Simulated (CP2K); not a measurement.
# Pade/SZV-MOLOPT-SR-GTH (core potential) run of WO3 (tungsten trioxide)

Aim: the vertical singlet–triplet gap of WO3 (tungsten trioxide) at Pade/SZV-MOLOPT-SR-GTH (core potential), from 2 runs. 

The calculation is run with CP2K 2026.2.

7 further runs of the same task are left out: 2 that didn't finish, 5 set aside as unsound or not needed.

## (1) Starting point

WO3: 4 atoms, total charge 0, spin state singlet. As SMILES, `[O]=[W](=[O])=[O]`. Geometry: relaxed at PBE0-D4/def2-TZVP.

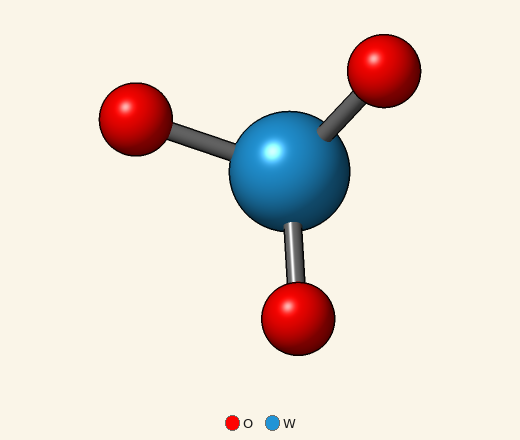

The structure, seen from a chosen angle (oxygen red, tungsten blue).

## (2) The energy at Pade/SZV-MOLOPT-SR-GTH (core potential)

File qs.inp:

```
&GLOBAL
  PROJECT qs
  RUN_TYPE ENERGY
  PRINT_LEVEL MEDIUM
&END GLOBAL

&FORCE_EVAL
  METHOD QS
  &DFT
    BASIS_SET_FILE_NAME BASIS_MOLOPT
    POTENTIAL_FILE_NAME GTH_POTENTIALS
    &QS
      METHOD GPW
      EPS_DEFAULT 1.0E-10
    &END QS
    &MGRID
      CUTOFF 400
      REL_CUTOFF 50
      NGRIDS 4
    &END MGRID
    &POISSON
      PERIODIC NONE
      POISSON_SOLVER MULTIPOLE
    &END POISSON
    &SCF
      SCF_GUESS ATOMIC
      EPS_SCF 1.0E-06
      MAX_SCF 40
      &OT
        MINIMIZER DIIS
        PRECONDITIONER FULL_ALL
      &END OT
      &OUTER_SCF
        EPS_SCF 1.0E-06
        MAX_SCF 10
      &END OUTER_SCF
    &END SCF
    &XC
      &XC_FUNCTIONAL PADE
      &END XC_FUNCTIONAL
    &END XC
    &PRINT
      &MOMENTS
        PERIODIC F
        REFERENCE COM
        MAX_MOMENT 1
      &END MOMENTS
      &MO_CUBES
        NLUMO 3
        NHOMO -1
        WRITE_CUBE F
      &END MO_CUBES
      &HIRSHFELD OFF
      &END HIRSHFELD
    &END PRINT
  &END DFT
  &SUBSYS
    &CELL
      ABC 8.5 9.2 9.6
      PERIODIC NONE
    &END CELL
    &COORD
      O     -0.237500     0.265200     1.555000
      W     -0.366400    -0.283700    -0.065200
      O      1.071700    -1.143300    -0.433900
      O     -0.412200     1.101500    -1.076300
    &END COORD
    &TOPOLOGY
      &CENTER_COORDINATES
      &END CENTER_COORDINATES
    &END TOPOLOGY
    &KIND O
      BASIS_SET SZV-MOLOPT-SR-GTH-q6
      POTENTIAL GTH-PADE-q6
    &END KIND
    &KIND W
      BASIS_SET SZV-MOLOPT-SR-GTH-q14
      POTENTIAL GTH-PADE-q14
    &END KIND
  &END SUBSYS
&END FORCE_EVAL
```

Run with:

```sh
OMP_NUM_THREADS=1 cp2k.psmp -i qs.inp -o qs.out
```

Log:

```text
CP2K| version string:                                       CP2K version 2026.2
[...]
 GLOBAL| Method name                                                        CP2K
[...]
 GLOBAL| Run type                                                         ENERGY
[...]
 DFT| Spin restricted Kohn-Sham (RKS) calculation                            RKS
 DFT| Multiplicity                                                             1
[...]
 DFT| Charge                                                                   0
[...]
 FUNCTIONAL| PADE:
 QS| Method:                                                                 GPW
[...]
 QS| Density cutoff [a.u.]:                                                200.0
[...]
 QS| Relative density cutoff [a.u.]:                                        25.0
[...]
                             - Atoms:                                          4
[...]
                             - Spherical basis functions:                     22
[...]
 Number of electrons:                                                         32
[...]
     1 OT DIIS     0.15E+00    0.3     0.31030545      -112.7017244627 -1.13E+02
[...]
     5 OT DIIS     0.15E+00    0.3     0.00000071      -115.9479219862 -4.53E-11
  *** SCF run converged in     5 steps ***
[...]
  Overlap energy of the core charge distribution:               0.00000376212180
  Self energy of the core charge distribution:               -225.42578934319505
  Core Hamiltonian energy:                                     57.78043579027144
  Hartree energy:                                              69.47871488845340
  Exchange-correlation energy:                                -17.78128708387724
  Total energy:                                              -115.94792198622567
[...]
                     Mulliken Population Analysis
 #  Atom  Element  Kind  Atomic population                           Net charge
       1     O        1          6.453081                             -0.453081
       2     W        2         12.640538                              1.359462
       3     O        1          6.452879                             -0.452879
       4     O        1          6.453502                             -0.453502
 # Total charge                             32.000000                  0.000000
[...]
  Dipole moment [Debye]
    X= -0.4683269E+01 Y= -0.3318040E+01 Z= -0.7413347E+00  Total=      5.7872257
[...]
 HOMO - LUMO gap [eV] :    1.973757
 ENERGY| Total FORCE_EVAL ( QS ) energy [hartree]           -115.947921986225666
[...]
```

It took 14 s on 1 thread of Arm Neoverse V1, shared host; peak memory 0.62 GiB.

## (3) The triplet

qs.inp, as its differences from that of step 2:

```diff
@@ -7,3 +7,3 @@
 &FORCE_EVAL
-  METHOD QS
+  METHOD QUICKSTEP
   &DFT
@@ -11,2 +11,5 @@
     POTENTIAL_FILE_NAME GTH_POTENTIALS
+    CHARGE 0
+    MULTIPLICITY 3
+    UKS T
     &QS
@@ -15,2 +18,3 @@
     &END QS
+    # real-space grids
     &MGRID
@@ -20,2 +24,3 @@
     &END MGRID
+    # cluster boundary conditions
     &POISSON
@@ -24,2 +29,3 @@
     &END POISSON
+    # self-consistent field
     &SCF
@@ -28,5 +34,5 @@
       MAX_SCF 40
-      &OT
-        MINIMIZER DIIS
-        PRECONDITIONER FULL_ALL
+      &OT ON
+        MINIMIZER CG
+        PRECONDITIONER FULL_SINGLE_INVERSE
       &END OT
@@ -37,2 +43,3 @@
     &END SCF
+    # functional
     &XC
@@ -58,3 +65,3 @@
     &CELL
-      ABC 8.5 9.2 9.6
+      ABC [angstrom] 8.5 9.2 9.6
       PERIODIC NONE
@@ -62,11 +69,7 @@
     &COORD
-      O     -0.237500     0.265200     1.555000
-      W     -0.366400    -0.283700    -0.065200
-      O      1.071700    -1.143300    -0.433900
-      O     -0.412200     1.101500    -1.076300
+      O      3.682750     4.886100     6.115650
+      W      3.553850     4.337200     4.495450
+      O      4.991950     3.477600     4.126750
+      O      3.508050     5.722400     3.484350
     &END COORD
-    &TOPOLOGY
-      &CENTER_COORDINATES
-      &END CENTER_COORDINATES
-    &END TOPOLOGY
     &KIND O
```

Run with:

```sh
OMP_NUM_THREADS=1 cp2k.psmp -i qs.inp > qs.out 2>&1
```

Log:

```text
CP2K| version string:                                       CP2K version 2026.2
[...]
 GLOBAL| Method name                                                        CP2K
[...]
 GLOBAL| Run type                                                         ENERGY
[...]
 DFT| Spin unrestricted (spin-polarized) Kohn-Sham calculation               UKS
 DFT| Multiplicity                                                             3
[...]
 DFT| Charge                                                                   0
[...]
 FUNCTIONAL| PADE:
 QS| Method:                                                                 GPW
[...]
 QS| Density cutoff [a.u.]:                                                200.0
[...]
 QS| Relative density cutoff [a.u.]:                                        25.0
[...]
                             - Atoms:                                          4
[...]
                             - Spherical basis functions:                     22
[...]
 Number of electrons:                                                         17
[...]
     1 OT CG       0.80E-01    0.5     0.22083099      -112.3016718608 -1.12E+02
[...]
    17 OT CG       0.87E-01    0.6     0.00000098      -115.8693712941 -4.30E-11
  *** SCF run converged in    17 steps ***
[...]
  Overlap energy of the core charge distribution:               0.00000376212180
  Self energy of the core charge distribution:               -225.42578934319505
  Core Hamiltonian energy:                                     57.68718159563083
  Hartree energy:                                              69.59143831678735
  Exchange-correlation energy:                                -17.72220562544737
  Total energy:                                              -115.86937129410242
[...]
                     Mulliken Population Analysis
 #  Atom  Element  Kind  Atomic population (alpha,beta) Net charge  Spin moment
       1     O        1         3.423230     2.976283    -0.399513     0.446947
       2     W        2         6.726642     6.077346     1.196013     0.649296
       3     O        1         3.425809     2.971607    -0.397416     0.454202
       4     O        1         3.424319     2.974764    -0.399083     0.449555
 # Total charge and spin       17.000000    15.000000    -0.000000     2.000000
[...]
  Dipole moment [Debye]
    X= -0.3316873E+01 Y= -0.2366528E+01 Z= -0.5373626E+00  Total=      4.1098492
[...]
 HOMO - LUMO gap [eV] :    0.160824
 ENERGY| Total FORCE_EVAL ( QS ) energy [hartree]           -115.869371294102422
[...]
```

Run time: 1.7 min. Hardware: 1 thread of Arm Neoverse V1, shared host; peak memory 0.67 GiB.

## (4) What came out

At Pade/SZV-MOLOPT-SR-GTH (core potential):

```
                                        quantity          value
                           singlet: total energy  -115.94792 Eh
                          singlet: dipole moment         5.79 D
                            singlet: HOMO energy       -6.85 eV
                            singlet: LUMO energy       -4.87 eV
                          singlet: HOMO–LUMO gap        1.97 eV
                           triplet: total energy  -115.86937 Eh
                          triplet: dipole moment         4.11 D
     triplet: HOMO energy (highest over α and β)       -5.04 eV
                                   triplet: ⟨S²⟩          2.005
vertical energy of the triplet above the singlet       2.137 eV
```

At this shape the triplet lies 2.14 eV (206 kJ/mol) above the singlet. In a minimal basis such a difference can be off by several eV, whatever the method.
